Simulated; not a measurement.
# VH₂: single-point calculation

- system: VH₂ (P4₂/mnm, 6 atoms in the cell)
- method: DFT PBE, scalar-relativistic, plane waves, PAW, spin-polarised

The structure was made by swapping elements on the sites of another compound; it need not be a known phase. It belongs to a series of runs on one base structure; here: rutile type (P4_2/mnm, No. 136). Figures and captions count atoms from 1; the log counts them from 0 in places.

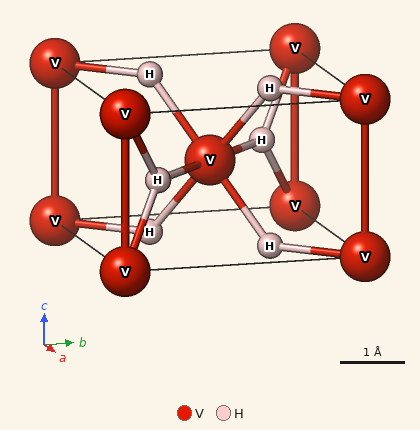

Figure 1. The structure (ball-and-stick view of the cell of the calculation, seen slightly off an axis). Near neighbours in the crystal (not all of them lie inside the picture): V has 6 H at 1.68 to 1.72 Å and 2 V at 2.56 Å; H has 3 V at 1.68 to 1.72 Å.

### The input
```yaml
crystal:
  lattice:
    - [3.9667807332, 0.0, 0.0]
    - [0.0, 3.9667807332, 0.0]
    - [0.0, 0.0, 2.5550074422]
  atoms:
    - { symbol: V, position: [0.0, 0.0, 0.0], spin: 2.0 }
    - { symbol: V, position: [0.5, 0.5, 0.5], spin: 2.0 }
    - { symbol: H, position: [0.306, 0.306, 0.0] }
    - { symbol: H, position: [0.194, 0.806, 0.5] }
    - { symbol: H, position: [0.694, 0.694, 0.0] }
    - { symbol: H, position: [0.806, 0.194, 0.5] }
basis:
  ecutwfc: 420
kpoints:
  mp_grid: { grid: [4, 4, 8] }
hamiltonian:
  xc: pbe
scf:
  occupations: { method: gaussian, width: 0.1 }
  lower_state_search: "off"
output:
  forces: true
  stress: true
  eigenvalues: true
  populations: true
magnetization:
  spin_polarized: true
```

Hardware: 1 thread of Arm Neoverse V1, 24 GiB of memory available, shared host.

Command:
```bash
dft run input.yaml --threads 1 --pin off --max-ram 2560MiB --backend cpu --events-out ev --progress --plain --runs-dir out
```

### Log
```
Engine: dft, aarch64-unknown-linux-gnu
Pseudopotentials: kind: paw
Pseudopotential: V, paw, valence charge 13, recommended cutoff 420 eV (normal), V.paw
Pseudopotential: H, paw, valence charge 1, recommended cutoff 420 eV (normal), H.paw
Functional definition: PBE
  parameter kappa = 0.804
  parameter beta = 0.06672455060314922
  exchange = pbe_x(kappa = kappa, mu = beta*pi^2/3)
  correlation = pbe_c(beta = beta)
Crystal: 6 atoms, lattice volume = 40.204 Å³
Basis set: ecut = 420 eV, 809 PW (Γ), exchange–correlation on 54×54×36 points (8 copies of the dense FFT grid, shifted against one another)
Bands: 23, of which v1, the nominal top of the filled ones, is band 15 counted from 1 (14 counted from 0)
Symmetry: 16 space group operations
Space group: P42/mnm (ITA 136), of the structure as read, at distance tolerance 3.4e-5 Å
Magnetic group: BNS 136.495 (UNI 1155), of the structure as read, at distance tolerance 3.4e-5 Å
k-points: 30 of 128
Non-local potential: V, projectors of the file, l = 0: 3, l = 1: 2, l = 2: 3, l = 3: 1
Non-local potential: H, projectors of the file, l = 0: 2, l = 1: 1
PAW form: soft (Blöchl's): semilocal exchange-correlation on the pseudo side does not see the compensation charge
PAW one-centre angular grid: V, 590 points (default); XC on 64 Gauss nodes
PAW one-centre angular grid: H, 110 points (default); XC on 64 Gauss nodes
Initial density: superposition of atomic densities (chi_scale 0.1, normalization cell, long waves kept (reshape's long-wave potential 0.00 eV rms))
Starting moments: Σ|m| = 4 μB on 2 of 6 sites
Initial wavefunctions: pseudopotential atomic-orbital guess
Functional: x = pbe(κ = 0.804, μ = 0.2195149727645171), c = pbe(β = 0.06672455060314922)
SCF iter   1: F=—  HF=-5888.986346 eV  |F-HF|=—  |Δ(HF+E_count)|=         —  Δρ=1.46e-1 (↑1.46e-1 ↓7.83e-2)  dr2=6.27e0  dr2_m=3.22e0  M=1.405 μB ∫|m|=1.486 μB  β_m=0.30  ethr=3.10e-3  ⟨swp⟩=3.8  Hψ=5011  notcnv=0
preconditioner: auto → Kerker (q_TF=auto, 2.598 Å⁻¹)  [metal: Δε(μ)=0.016 eV  Ē_g=8.154 eV  σ=0.100 eV  W_gap=0.09  n_scr=10 (ndim 8)  ℏωp=21.9 eV  f_vac=0.000  D(μ)=2.50/eV (n_scr^D=30)]
spin=Collinear: Kerker preconditioning applied to the charge; magnetization (m = ρ↑ − ρ↓) channel mixes plain (no charge-response kernel on spin).
SCF iter   2: F=—  HF=-5888.098215 eV  |F-HF|=—  |Δ(HF+E_count)|=   8.88e-1  Δρ=9.12e-2 (↑9.12e-2 ↓6.31e-2)  dr2=2.32e0  dr2_m=1.59e0  M=1.380 μB ∫|m|=1.463 μB  β_m=0.30  ethr=3.10e-3  ⟨swp⟩=2.9  Hψ=3041  notcnv=0  defer=101
SCF iter   3: F=—  HF=-5887.647416 eV  |F-HF|=—  |Δ(HF+E_count)|=   4.51e-1  Δρ=5.56e-2 (↑3.86e-2 ↓5.56e-2)  dr2=3.68e-1  dr2_m=7.45e-1  M=1.390 μB ∫|m|=1.477 μB  β_m=0.30  ethr=3.10e-3  ⟨swp⟩=2.7  Hψ=2493  notcnv=0  defer=101
SCF iter   4: F=—  HF=-5887.683202 eV  |F-HF|=—  |Δ(HF+E_count)|=   3.58e-2  Δρ=4.02e-2 (↑4.02e-2 ↓3.25e-2)  dr2=3.44e-2  dr2_m=4.80e-1  M=1.291 μB ∫|m|=1.361 μB  β_m=0.30  ethr=1.23e-3  ⟨swp⟩=2.4  Hψ=2977  notcnv=0  defer=97
SCF iter   5: F=—  HF=-5887.735832 eV  |F-HF|=—  |Δ(HF+E_count)|=   5.26e-2  Δρ=2.86e-2 (↑2.86e-2 ↓2.81e-2)  dr2=1.14e-2  dr2_m=2.92e-1  M=1.210 μB ∫|m|=1.273 μB  β_m=0.30  ethr=1.15e-4  ⟨swp⟩=2.2  Hψ=2273  notcnv=0  defer=97
SCF iter   6: F=—  HF=-5887.773159 eV  |F-HF|=—  |Δ(HF+E_count)|=   3.73e-2  Δρ=2.37e-2 (↑2.37e-2 ↓2.28e-2)  dr2=9.63e-4  dr2_m=1.98e-1  M=1.109 μB ∫|m|=1.165 μB  β_m=0.30  ethr=3.78e-5  ⟨swp⟩=2.0  Hψ=2374  notcnv=0  defer=97
SCF iter   7: F=—  HF=-5887.800260 eV  |F-HF|=—  |Δ(HF+E_count)|=   2.71e-2  Δρ=1.89e-2 (↑1.89e-2 ↓1.83e-2)  dr2=4.26e-4  dr2_m=1.27e-1  M=1.047 μB ∫|m|=1.095 μB  β_m=0.30  ethr=3.21e-6  ⟨swp⟩=2.2  Hψ=2104  notcnv=0  defer=97
SCF iter   8: F=—  HF=-5887.817418 eV  |F-HF|=—  |Δ(HF+E_count)|=   1.72e-2  Δρ=1.45e-2 (↑1.44e-2 ↓1.45e-2)  dr2=6.74e-5  dr2_m=7.67e-2  M=1.014 μB ∫|m|=1.056 μB  β_m=0.30  ethr=1.42e-6  ⟨swp⟩=2.0  Hψ=2138  notcnv=0  defer=97
Mixer restart at iter 8: flushing history
spin-set hold released at iteration 8 (site moments contracting): the magnetisation degrees of freedom join the quasi-Newton model from the next iteration; the mixer history was flushed
SCF iter   9: F=—  HF=-5887.827693 eV  |F-HF|=—  |Δ(HF+E_count)|=   1.03e-2  Δρ=1.12e-2 (↑1.12e-2 ↓1.11e-2)  dr2=6.17e-5  dr2_m=4.54e-2  M=0.993 μB ∫|m|=1.029 μB  β_m=0.65  ethr=2.25e-7  ⟨swp⟩=2.7  Hψ=2318  notcnv=0  defer=97
SCF iter  10: F=—  HF=-5887.842880 eV  |F-HF|=—  |Δ(HF+E_count)|=   1.52e-2  Δρ=7.73e-4 (↑3.86e-4 ↓7.73e-4)  dr2=6.91e-5  dr2_m=1.04e-4  M=0.914 μB ∫|m|=0.930 μB  β_m=0.69  ethr=2.06e-7  ⟨swp⟩=3.1  Hψ=2650  notcnv=0  defer=97
SCF iter  11: F=—  HF=-5887.842983 eV  |F-HF|=—  |Δ(HF+E_count)|=   1.03e-4  Δρ=3.40e-4 (↑3.40e-4 ↓3.07e-4)  dr2=9.12e-6  dr2_m=3.55e-5  M=0.907 μB ∫|m|=0.922 μB  β_m=0.85  ethr=2.06e-7  ⟨swp⟩=2.1  Hψ=2377  notcnv=0  defer=96
SCF iter  12: F=—  HF=-5887.843046 eV  |F-HF|=—  |Δ(HF+E_count)|=   6.25e-5  Δρ=1.72e-4 (↑1.56e-4 ↓1.72e-4)  dr2=4.35e-6  dr2_m=8.02e-6  M=0.902 μB ∫|m|=0.916 μB  β_m=0.92  ethr=3.04e-8  ⟨swp⟩=2.3  Hψ=2240  notcnv=0  defer=96
SCF iter  13: F=—  HF=-5887.843060 eV  |F-HF|=—  |Δ(HF+E_count)|=   1.42e-5  Δρ=1.08e-4 (↑1.08e-4 ↓4.24e-5)  dr2=2.35e-6  dr2_m=1.70e-6  M=0.898 μB ∫|m|=0.911 μB  β_m=0.96  ethr=1.45e-8  ⟨swp⟩=2.2  Hψ=2239  notcnv=0  defer=96
SCF iter  14: F=—  HF=-5887.843063 eV  |F-HF|=—  |Δ(HF+E_count)|=   2.39e-6  Δρ=2.54e-5 (↑2.54e-5 ↓9.88e-6)  dr2=1.03e-7  dr2_m=8.35e-8  M=0.896 μB ∫|m|=0.909 μB  β_m=0.98  ethr=7.84e-9  ⟨swp⟩=2.1  Hψ=2195  notcnv=0  defer=96
SCF iter  15: F=-5887.843063 eV  HF=-5887.843063 eV  |F-HF|=2.86e-10  |Δ(HF+E_count)|=   1.72e-7  Δρ=2.70e-6 (↑2.70e-6 ↓1.50e-6)  dr2=3.96e-9  dr2_m=4.90e-10  M=0.895 μB ∫|m|=0.909 μB  ethr=3.33e-10  ⟨swp⟩=8.8  Hψ=5577  notcnv=0
SCF 1 converged in 15 iterations: F = -5887.843063 eV  dr2 = 3.96e-9
  greatest PAW one-centre occupation: 1.000 electrons in one spin orbital (limit 2), on the V atom at site 1 (counted from 0), in its partial waves of l = 0
```

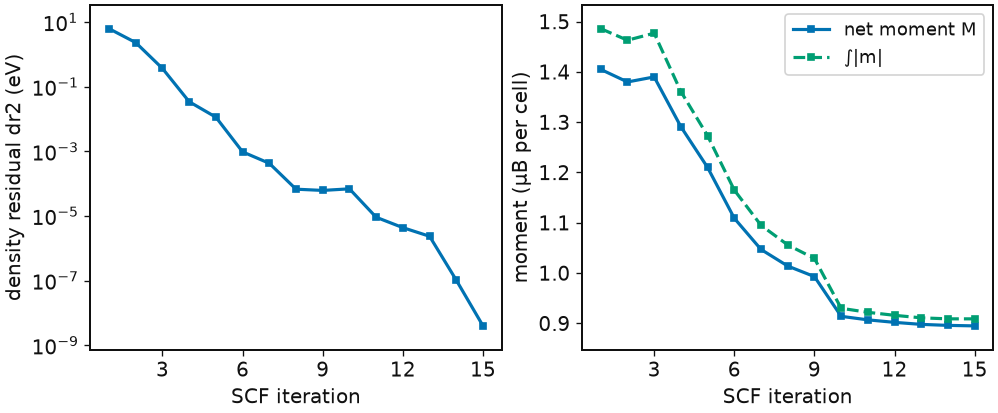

Figure 2. Convergence of the self-consistent field: density residual dr2 and magnetic moment against the SCF iteration. The residual falls almost steadily, with no more than small rises. The net moment goes from 1.4 to 0.9 μB per cell.

```
SCF converged after 15 iterations
Magnetization: 0.8952 μB (15.4476 up, 14.5524 down)
Absolute magnetization: 0.9088 μB (∫|ρ↑−ρ↓|, with the PAW one-centre terms)
Spin contamination: 0.0040 ħ² per cell (⟨S²⟩ above its minimum at these occupations)
Per-site moments (μB) at R_I (Å): [(0.2751387278722421, 0.6922687742634183), (0.27513872787224186, 0.6922687742634183), (0.0024620561014578116, 0.6922687742634184), (0.002462056101457784, 0.6922687742634183), (0.002462056101457701, 0.6922687742634183), (0.002462056101457742, 0.6922687742634183)]
Free energy (F): -5887.843063 eV
Harris-Foulkes:  -5887.843063 eV  (|F-HF|=2.86e-10)
Internal energy: -5887.828759 eV  (E = F + TS)
E sigma→0 (E₀):  -5887.835911 eV
Entropy (-TS):   -0.014303 eV (-2.384 meV/atom)
Fermi energy:    12.224883 eV
--- Per-component energies (eV) ---
  E_band       = -410.588199
  E_kinetic    = 737.351664
  E_local      = -2351.654668  (includes V_loc(G=0)·N_el)
  E_nonlocal   = -85.008608
  E_hartree    = 1035.161923
  E_xc         = -300.174924
  E_vxc        = -381.786944  (∫ρ·V_xc dr)
  E_paw        = -2228.799583  (= ΣΔE_a)
  E_vpaw       = -399.806115  (= ΣTr[D̂ρ^β])
  E_aug_tail   = -0.004711  (compensation charges beyond the density's cutoff)
  E_ewald      = -2694.699852
  E_smearing   = -0.014303  (= −TS)
  E_closure    = 0.000000  (closes the sum)
  Σ components = -5887.843063   (vs F -5887.843063, Δ=0.00e0)
--- Forces (eV/Å), atoms counted from 1 ---
  atom   1  V      0.00000000    -0.00000000     0.00000000
  atom   2  V      0.00000000     0.00000000     0.00000000
  atom   3  H     -0.28013891    -0.28013891     0.00000000
  atom   4  H      0.28013891    -0.28013891     0.00000000
  atom   5  H      0.28013891     0.28013891     0.00000000
  atom   6  H     -0.28013891     0.28013891     0.00000000
  max |Σ_I F_I| component: 5.55e-17 eV/Å
--- Stress (GPa, compression-positive) ---
       11.068393       0.000000       0.000000
        0.000000      11.068393       0.000000
        0.000000       0.000000      31.347449
  P = ⅓ Tr σ = 17.8281 GPa (178.281 kbar)
--- Band table (eV; the first three rows and the last of 60) ---
  k-point 0 ↑: bands = ["-52.5444", "-52.4939", "-26.5918", "-26.5918", "-26.3716", "-26.3716", "-25.8633", "-25.8132", "1.5644", "5.5419", "8.4859", "8.4859", "8.8044", "9.6822", "10.4088", "12.9630", "12.9630", "12.9959", "13.6528", "13.9152", "13.9152", "18.7664", "20.5406"]
  k-point 1 ↑: bands = ["-52.5271", "-52.4803", "-26.5696", "-26.5696", "-26.3650", "-26.3650", "-25.9777", "-25.9324", "1.9651", "5.8377", "8.0491", "8.0491", "9.0368", "10.0102", "10.8319", "12.6086", "12.6086", "12.9602", "13.5637", "14.3404", "14.3404", "18.6663", "20.6050"]
  k-point 2 ↑: bands = ["-52.4842", "-52.4482", "-26.5130", "-26.5130", "-26.3521", "-26.3521", "-26.2479", "-26.2150", "3.0725", "6.5040", "7.2013", "7.2013", "9.6935", "10.7908", "11.6388", "11.6388", "12.0079", "12.8010", "13.2476", "15.6858", "15.6858", "17.9861", "20.4209"]
  k-point 29 ↓: bands = ["-52.0015", "-52.0015", "-26.3737", "-26.3737", "-25.9321", "-25.9321", "-25.8689", "-25.8689", "5.7079", "5.7079", "7.3199", "7.3199", "9.9887", "9.9887", "13.1361", "13.1361", "13.3757", "13.3757", "15.2351", "15.2351", "17.6443", "17.6443", "19.1216"]
--- Löwdin populations: 6 sites ---
  site symbol       q [e]    m [muB]
     0      V     12.4218     0.4581
     1      V     12.4218     0.4581
     2      H      1.2437    -0.0051
     3      H      1.2437    -0.0051
     4      H      1.2437    -0.0051
     5      H      1.2437    -0.0051
  spilling = 0.006048 (of n_electrons = 30.000000)
```

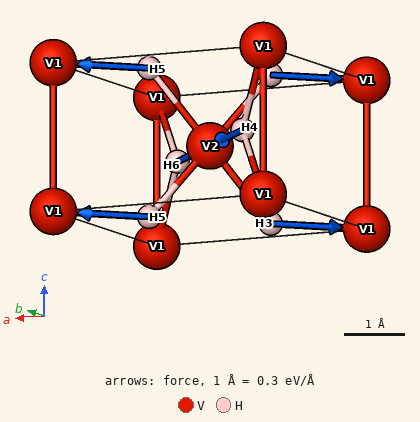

Figure 3. Forces on the atoms as blue arrows (ball-and-stick view of the cell of the calculation, seen at an oblique angle; atoms are numbered from 1 in the order of the input). The largest act on all 4 H atoms (0.40 eV/Å). The geometry is not a stationary point of this energy.

### Results in brief

| quantity | value |
| --- | --- |
| outcome | converged |
| space group (tolerance 0.01 Å) | P4₂/mnm (136) |
| electrons treated | 30 |
| free energy | −5887.8431 eV |
| Fermi energy | 12.225 eV |
| gap on the k-point mesh | none (metallic) |
| net moment of the cell | 0.90 μB |
| integrated absolute moment | 0.91 μB |
| pressure | 17.83 GPa |
| largest force (length of the vector) | 0.396 eV/Å |
| wall time | 7.8 s |
| peak memory | 0.31 GiB |
